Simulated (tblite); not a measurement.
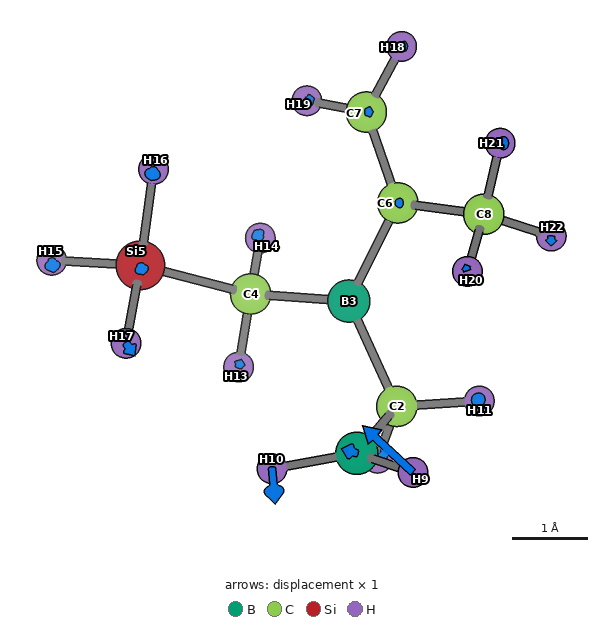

This is a relaxation of C5H14B2Si. The starting structure is drawn; blue arrows show the displacements, at their true length. The two geometries are superimposed by the best rigid fit.

The picture is a ball-and-stick view, seen from a free direction.

Level of theory: tblite, GFN2-xTB geometry optimisation, gas phase. 

### Describe the change and its energy.

The energy falls by 0.225 eV in 115 geometry steps. An H atom moves most after the best rigid fit: 0.95 Å. Largest moves by element: H 0.95 Å, B 0.26 Å, Si 0.21 Å, C 0.13 Å. Among the contacts that change: C–Si 1.857 → 1.911 Å, B–C 1.612 → 1.562 Å, C–H 1.119 → 1.088 Å, B–C 1.581 → 1.593 Å. Bond angles that change, for instance: Si–C–H 110.9° → 106.4°, B–C–H 108.6° → 112.8°, B–C–B 110.9° → 107.2°. Among other motions, groups turn about B–C by about 35°. The run took 0.62 s on 1 thread of AMD EPYC 9R45 96-Core Processor (shared host).
